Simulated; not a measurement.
## (CaO)2(CdO)1 [001] superlattice, started as rocksalt type: phonon inputs changed

Aim: a phonon run on (CaO)2(CdO)1 [001] superlattice, started as rocksalt type at the usual settings, then tests of other inputs against it.

Method: DFT PBEsol, scalar-relativistic, plane waves, PAW.

The structure was built from a prototype and need not be the compound's stable phase.

### Step 1. Set-up

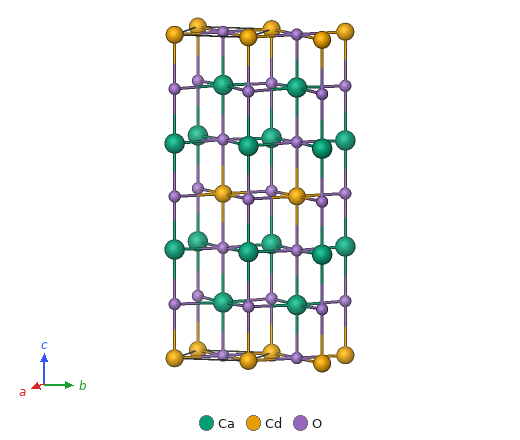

The cell as given, slightly off an axis (calcium teal, cadmium orange, oxygen purple). 1×2×1 cells are drawn. This picture shows the conventional cell, with its axes. Some periodic images of atoms are drawn too.

### Step 2. Linear response at the zone centre

The cell comes from relaxations at this level that are not shown. The zone centre is the only wavevector solved here; it holds the modes that light can see, as far as symmetry allows. The response to a homogeneous field gives the Born charges and the dielectric tensor, and its change with displacement the Raman tensors.

The input, input.yaml:

```yaml
crystal:
  lattice:
    - [2.3744069779, 2.3744069779, 0.0]
    - [-2.3744069779, 2.3744069779, 0.0]
    - [2.3744069779, 0.0, 7.0701287056]
  atoms:
    - { symbol: Ca, position: [0.0028221207, -0.0028221207, -0.0056442414] }
    - { symbol: Ca, position: [0.3305112126, 0.6694887874, 0.3389775747] }
    - { symbol: Cd, position: [0.6666666667, 0.3333333333, 0.6666666667] }
    - { symbol: O, position: [0.4992665237, 0.5007334763, 0.0014669527] }
    - { symbol: O, position: [0.8340668097, 0.1659331903, 0.3318663807] }
    - { symbol: O, position: [0.1666666667, 0.8333333333, 0.6666666667] }
kpoints:
  mp_grid: { grid: [8, 8, 8] }
hamiltonian:
  xc: pbesol
scf:
  occupations: { method: fixed }
output:
  eigenvalues: true
phonons:
  method: dfpt
  dielectric: true
  rigid_motions: translations
  raman: true
```

Command:

```
$ dft run input.yaml --threads 8 --pin off --max-ram 14336MiB --backend cpu --events-out ev --progress --plain --runs-dir out
```

Numbers of over 12 decimals in the logs are rounded to 6 here.

The program printed:

```text
Warning: crystal.symmetry: narrowed to the stabiliser of the run's FFT grids — unitary ops 16 → 4. A phonons.method: dfpt run fills in the rows of the dynamical matrix that it does not solve by its symmetry operations, which is exact only for operations that map its FFT grids onto themselves: filled in by any other, the frequencies could depend on the order in which like atoms are typed, or, by more than the grids' own error, on where the crystal sits among the grids' points. Excluded: 12 operations. The run can therefore solve more perturbations, solve them on more k-points, or both, and cost more. [rest of the remark cut]
Engine: dft, x86_64-unknown-linux-gnu
Pseudopotentials: kind: paw
Pseudopotential: Ca, paw, valence charge 10, recommended cutoff 420 eV (normal), Ca.paw
Pseudopotential: Cd, paw, valence charge 20, recommended cutoff 420 eV (normal), Cd.paw
Pseudopotential: O, paw, valence charge 6, recommended cutoff 420 eV (normal), O.paw
Functional definition: PBEsol
  exchange = pbesol_x
  correlation = pbesol_c
Crystal: 6 atoms, lattice volume = 79.720 Å³
Basis set: ecut = 420 eV, 1555 PW (Γ), exchange–correlation on 48×48×108 points (8 copies of the dense FFT grid, shifted against one another)
Bands: 35, of which v1, the nominal top of the filled ones, is band 29 counted from 1 (28 counted from 0)
Symmetry: 16 space group operations
k-points: 260 of 512 (irreducible under 1 space group operation, time reversal used)
Non-local potential: Ca, projectors of the file, l = 0: 3, l = 1: 2, l = 2: 2
Non-local potential: Cd, projectors of the file, l = 0: 3, l = 1: 2, l = 2: 2, l = 3: 1
Non-local potential: O, projectors of the file, l = 0: 2, l = 1: 2, l = 2: 1
PAW form: soft (Blöchl's): semilocal exchange-correlation on the pseudo side does not see the compensation charge
PAW frozen core: Ca, regenerated for the run's functional, and the local potential with it (the file was generated under x = pbe(κ = 0.804, μ = 0.219515), c = pbe(β = 0.066725))
PAW frozen core: Cd, regenerated for the run's functional, and the local potential with it (the file was generated under x = pbe(κ = 0.804, μ = 0.219515), c = pbe(β = 0.066725))
PAW frozen core: O, regenerated for the run's functional, and the local potential with it (the file was generated under x = pbe(κ = 0.804, μ = 0.219515), c = pbe(β = 0.066725))
PAW one-centre angular grid: Ca, 110 points (default); XC on 64 Gauss nodes
PAW one-centre angular grid: Cd, 590 points (default); XC on 64 Gauss nodes
PAW one-centre angular grid: O, 110 points (default); XC on 64 Gauss nodes
Initial density: superposition of atomic densities (neutral atoms: chi_scale 0, normalization atom), corrected by the library's trained network
Initial wavefunctions: pseudopotential atomic-orbital guess
Functional: x = pbesol(κ = 0.804, μ = 0.123457), c = pbesol(β = 0.046)
SCF iter   1: F=—  HF=-13460.836961 eV  |F-HF|=—  |Δ(HF+E_count)|=         —  Δρ=1.50e-2  dr2=1.60e-1  ethr=1.77e-3  ⟨swp⟩=4.6  Hψ=31632  notcnv=0  defer=878
preconditioner: auto → Resta (q_TF=auto, 2.587 Å⁻¹)  ε∞=4.5  [insulator: Δε(μ)=1.451 eV  Ē_g=15.036 eV  n_scr=20 (ndim 8)  ℏωp=28.2 eV  f_vac=0.000  ε∞_Penn≈4.5]
SCF iter   2: F=—  HF=-13460.797401 eV  |F-HF|=—  |Δ(HF+E_count)|=   3.96e-2  Δρ=3.81e-3  dr2=7.59e-3  ethr=2.75e-4  ⟨swp⟩=2.0  Hψ=16044  notcnv=0  defer=1017
SCF iter   3: F=—  HF=-13460.795791 eV  |F-HF|=—  |Δ(HF+E_count)|=   1.61e-3  Δρ=1.37e-3  dr2=1.74e-3  ethr=1.31e-5  ⟨swp⟩=2.1  Hψ=13437  notcnv=0  defer=1039
SCF iter   4: F=—  HF=-13460.795508 eV  |F-HF|=—  |Δ(HF+E_count)|=   2.83e-4  Δρ=5.18e-4  dr2=2.27e-4  ethr=3.01e-6  ⟨swp⟩=3.0  Hψ=15731  notcnv=0  defer=1039
SCF iter   5: F=—  HF=-13460.795486 eV  |F-HF|=—  |Δ(HF+E_count)|=   2.19e-5  Δρ=2.38e-4  dr2=4.80e-5  ethr=3.91e-7  ⟨swp⟩=2.0  Hψ=13171  notcnv=0  defer=745
SCF iter   6: F=—  HF=-13460.795469 eV  |F-HF|=—  |Δ(HF+E_count)|=   1.77e-5  Δρ=8.47e-5  dr2=4.75e-6  ethr=8.27e-8  ⟨swp⟩=2.0  Hψ=13028  notcnv=0  defer=425
SCF iter   7: F=—  HF=-13460.795474 eV  |F-HF|=—  |Δ(HF+E_count)|=   5.14e-6  Δρ=2.16e-5  dr2=3.10e-7  ethr=8.19e-9  ⟨swp⟩=2.0  Hψ=11363  notcnv=0  defer=397
SCF iter   8: F=—  HF=-13460.795474 eV  |F-HF|=—  |Δ(HF+E_count)|=   1.65e-7  Δρ=3.37e-6  dr2=7.94e-9  ethr=5.35e-10  ⟨swp⟩=2.0  Hψ=12861  notcnv=0  defer=398
SCF iter   9: F=—  HF=-13460.795474 eV  |F-HF|=—  |Δ(HF+E_count)|=   4.03e-9  Δρ=4.47e-7  dr2=1.33e-10  ethr=1.37e-11  ⟨swp⟩=2.4  Hψ=13959  notcnv=0  defer=398
SCF iter  10: F=-13460.795474 eV  HF=-13460.795474 eV  |F-HF|=3.64e-12  |Δ(HF+E_count)|=  1.02e-10  Δρ=8.16e-8  dr2=4.69e-12  ethr=1.00e-12  ⟨swp⟩=12.9  Hψ=57469  notcnv=0
SCF 1 converged in 10 iterations: F = -13460.795474 eV  dr2 = 4.69e-12
  greatest PAW one-centre occupation: 1.000 electrons in one spin orbital (limit 2), on the Cd atom at site 2 (counted from 0), in its partial waves of l = 0
NSCF: frozen V_eff on 3 k-points
DFPT response loops at Γ: preconditioner auto → Resta (q_TF=auto, 2.587 Å⁻¹)  ε∞=6.1 (no band partly filled); β = 1.00, the filter's whole step (`scf.mixing.beta` (0.50) is not read by the response loops at its default; to damp them type it under 1.00, their step now; it binds the ground state too); Broyden in place of MSR1
── the response to a field inside a basis, on 10×10×8 k-points: an SCF that follows is theirs, and a resumed run solves both again ──
Bands: 30, of which v1, the nominal top of the filled ones, is band 29 counted from 1 (28 counted from 0)
k-points: 220
Initial density: handed on by an earlier stage of this run
Initial wavefunctions: pseudopotential atomic-orbital guess (no wavefunctions were taken with the density)
Eigensolver: Dense (220 Hₖ)
SCF iter   1: F=—  HF=-13460.757372 eV  |F-HF|=—  |Δ(HF+E_count)|=         —  Δρ=4.24e-4  dr2=3.06e-5  ethr=1.00e-1
preconditioner: auto → Resta (q_TF=auto, 2.587 Å⁻¹)  ε∞=5.4  [insulator: Δε(μ)=1.776 eV  Ē_g=13.384 eV  n_scr=20 (ndim 8)  ℏωp=28.2 eV  f_vac=0.000  ε∞_Penn≈5.4]
SCF iter   2: F=—  HF=-13460.757376 eV  |F-HF|=—  |Δ(HF+E_count)|=   4.02e-6  Δρ=1.86e-4  dr2=1.12e-5  ethr=5.27e-8
SCF iter   3: F=—  HF=-13460.757378 eV  |F-HF|=—  |Δ(HF+E_count)|=   1.94e-6  Δρ=9.34e-5  dr2=1.81e-6  ethr=1.94e-8
SCF iter   4: F=—  HF=-13460.757378 eV  |F-HF|=—  |Δ(HF+E_count)|=   7.71e-7  Δρ=9.89e-6  dr2=6.96e-8  ethr=3.12e-9
SCF iter   5: F=—  HF=-13460.757378 eV  |F-HF|=—  |Δ(HF+E_count)|=   9.81e-9  Δρ=7.20e-6  dr2=3.63e-8  ethr=1.20e-10
SCF iter   6: F=—  HF=-13460.757378 eV  |F-HF|=—  |Δ(HF+E_count)|=   1.32e-9  Δρ=1.52e-6  dr2=1.30e-9  ethr=6.26e-11
[...]
--- Per-component energies (eV) ---
  E_band       = -577.447388
  E_kinetic    = 1590.009766
  E_local      = -5484.794769  (includes V_loc(G=0)·N_el)
  E_nonlocal   = 312.753327
  E_hartree    = 2315.038696
  E_xc         = -669.311446
  E_vxc        = -847.116165  (∫ρ·V_xc dr)
  E_paw        = -6145.632502  (= ΣΔE_a)
  E_vpaw       = -778.383992  (= ΣTr[D̂ρ^β])
  E_aug_tail   = 0.007138  (compensation charges beyond the density's cutoff)
  E_ewald      = -5379.551098
  E_core_change = 0.685412  (= ΣΔE_core)
  E_smearing   = -0.000000  (= −TS)
  E_closure    = 0.000000  (closes the sum)
  Σ components = -13460.795474   (vs F -13460.795474, Δ=0.00e0)
--- Band table (eV; the first three rows and the last of 260) ---
  k-point 0: bands = [... 25 lower, 8.9169, 8.9442, 9.1339, 9.1339, 11.2159, 13.4002, 14.6188, 16.2258, ... 2 higher]
  k-point 1: bands = [... 25 lower, 8.9100, 8.9100, 9.1382, 9.1382, 11.3821, 13.4020, 14.6184, 15.7741, ... 2 higher]
  k-point 2: bands = [... 25 lower, 8.8946, 8.8946, 9.1472, 9.1472, 11.7286, 13.4062, 14.6175, 15.3472, ... 2 higher]
  k-point 259: bands = [... 25 lower, 8.0980, 8.3945, 8.6783, 8.7094, 14.1002, 14.1361, 14.3416, 16.4768, ... 2 higher]
--- Phonons (Γ-DFPT): 12 representative perturbations + reference, on 260 of 512 k-points (Σ response iterations 41) ---
  ASR residual: 8.005e-5 → 0.000e0 eV/Å²; symmetrization residual: 1.247e-5 eV/Å²
  The last average, over the group as it would stand without the narrowing to the FFT grids, took up to 2.611e-5 eV/Å² of the zone centre's force constants
  ASR residual per site (eV/Å²): 8.01e-5 8.01e-5 4.94e-5 5.10e-5 5.10e-5 2.42e-5
  Γ frequencies (cm⁻¹): 0.00 0.00 0.00 113.31 113.31 163.00 163.00 183.36 251.49 251.49 267.65 300.24 309.89 309.89 310.00 310.00 434.36 439.52
  ε∞ (high-frequency dielectric tensor):
        4.687557     0.000000     0.000000
        0.000000     4.687557     0.000000
        0.000000     0.000000     4.614523
  ε⁰ (static dielectric tensor: ions relaxed, cell fixed):
       17.478826    -0.000000     0.000000
       -0.000000    17.478826    -0.000000
        0.000000    -0.000000    16.038351
  ε⁰ − ε∞ (ionic part):
       12.791269    -0.000000     0.000000
       -0.000000    12.791269    -0.000000
        0.000000    -0.000000    11.423828
  softest optical mode at Γ: 113.31 cm⁻¹; the repairs (sum rule, projections) moved no ω² at Γ by more than (3.57 cm⁻¹)²
  Born effective charges Z* (e; rows j = field, columns β = displacement):
    site 0:
         2.34641    0.00000    0.00000
        -0.00000    2.34641    0.00000
        -0.00000   -0.00000    2.50596
    site 1:
         2.34641    0.00000    0.00000
        -0.00000    2.34641    0.00000
        -0.00000    0.00000    2.50596
    site 2:
         2.45948    0.00000    0.00000
        -0.00000    2.45948    0.00000
         0.00000    0.00000    2.23658
    site 3:
        -2.30329    0.00000   -0.00000
        -0.00000   -2.30329    0.00000
        -0.00000    0.00000   -2.53167
    site 4:
        -2.30329    0.00000    0.00000
        -0.00000   -2.30329    0.00000
         0.00000    0.00000   -2.53167
    site 5:
        -2.54571   -0.00000    0.00000
         0.00000   -2.54571    0.00000
         0.00000    0.00000   -2.18516
  Z* charge neutrality: 7.085e-3 e pre-enforcement
  solved inside a basis spanned on kpoints, on 10×10×8 k-points transformed towards the longest dipole: ε∞ is read to err by 1.4e-2, Z* by 2.3e-2 e (field_mesh: kpoints solves on kpoints); Z* is corrected for what the basis lacks
  Raman tensors (in the event stream and the table raman_tensors.tsv): an entry may err by 5.2e-2 Å², one of the second-order susceptibility by 5.7e-19 pm/V (basis, points and sum rule); their sum over the sites missed zero by 2.220e-16 Å² ahead of its enforcement
  optical modes at Γ without the LO–TO term, one row a degenerate level:
      ω (cm⁻¹)  modes    IR ((D/Å)²/amu)  static Raman (Å⁴/amu)  depolarisation
        113.31      2             0.3379                 0.0000               —
        163.00      2             0.0000                 2.0891           0.750
        183.36      1             3.0322                 0.0000               —
        251.49      2            48.6059                 0.0000               —
        267.65      1             0.0000                11.3010           0.002
        300.24      1            30.1583                 0.0000               —
        309.89      2             0.0000                 3.5289           0.750
        310.00      2            15.5072                 0.0000               —
        434.36      1             0.0000               132.4706           0.036
        439.52      1             0.4363                 0.0000               —
  optical modes at Γ + LO–TO along q̂ = [1.0000, 0.0000, 0.0000]:
      ω (cm⁻¹)  modes    IR ((D/Å)²/amu)  static Raman (Å⁴/amu)  depolarisation
        113.31      1             0.1689                 0.0000               —
        114.30      1             0.0091                 0.0000               —
        163.00      2             0.0000                 2.0891           0.750
        183.36      1             3.0322                 0.0000               —
        251.49      1            24.3030                 0.0000               —
        267.65      1             0.0000                11.3010           0.002
        294.94      1             0.2249                 0.0000               —
        300.24      1            30.1583                 0.0000               —
        309.89      2             0.0000                 3.5289           0.750
        310.00      1             7.7536                 0.0000               —
        434.36      1             0.0000               132.4706           0.036
        439.52      1             0.4363                 0.0000               —
        506.03      1            31.9914                 0.0000               —
  optical modes at Γ + LO–TO along q̂ = [0.0000, 1.0000, 0.0000]:
      ω (cm⁻¹)  modes    IR ((D/Å)²/amu)  static Raman (Å⁴/amu)  depolarisation
        113.31      1             0.1689                 0.0000               —
        114.30      1             0.0091                 0.0000               —
        163.00      2             0.0000                 2.0891           0.750
        183.36      1             3.0322                 0.0000               —
        251.49      1            24.3030                 0.0000               —
        267.65      1             0.0000                11.3010           0.002
        294.94      1             0.2249                 0.0000               —
        300.24      1            30.1583                 0.0000               —
        309.89      2             0.0000                 3.5289           0.750
        310.00      1             7.7536                 0.0000               —
        434.36      1             0.0000               132.4706           0.036
        439.52      1             0.4363                 0.0000               —
        506.03      1            31.9914                 0.0000               —
  optical modes at Γ + LO–TO along q̂ = [0.0000, 0.0000, 1.0000]:
      ω (cm⁻¹)  modes    IR ((D/Å)²/amu)  static Raman (Å⁴/amu)  depolarisation
        113.31      2             0.3379                 0.0000               —
        163.00      2             0.0000                 2.0891           0.750
        194.08      1             0.1514                 0.0000               —
        251.49      2            48.6059                 0.0000               —
        267.65      1             0.0000                11.3010           0.002
        309.89      2             0.0000                 3.5289           0.750
        310.00      2            15.5072                 0.0000               —
        434.36      1             0.0000               132.4706           0.036
        436.16      1             0.5563                 0.0000               —
        532.93      1            32.9191                 0.0000               —
[key lines of the parts left out:]
SCF converged after 10 iterations
Free energy (F): -13460.795474 eV
Fermi energy:    9.584337 eV
```

It took 7 min on 8 threads of Intel Xeon 6975P-C (Granite Rapids), shared host; peak memory 4.2 GiB; 46 min of CPU time.

This step gave:

```
gap on the k-mesh                                       : 1.632 eV
volume per atom                                         : 13.29 Å³
sum-rule residual before enforcement                    : 8.01e-5 eV/Å²
miss of the charge sum rule                             : 0.007085 e
estimated error of the dielectric tensor                : 0.01444
estimated error of the Born charges                     : 0.02263 e
point group                                             : 4/mmm
highest optical mode at the zone centre (no LO-TO term) : 439.5 cm⁻¹
lowest optical zone-centre mode                         : 113.3 cm⁻¹
mean high-frequency dielectric constant                 : 4.663
largest Born charge (third of the trace)                : -2.426 e
mean static dielectric constant                         : 17.00
top of the zone-centre spectrum with the field          : 532.9 cm⁻¹
```

(Continued in part 2 of 2.)

[Logs are printed without paths, hosts, clocks, repeated set-up lines and the standing remarks that a program may print on its own settings, such as how far it seeks lower states.]

[Hosts, paths, dates, database ids (printed as entryN), source tags and the programs' standing remarks are cut or masked in the printed files.]
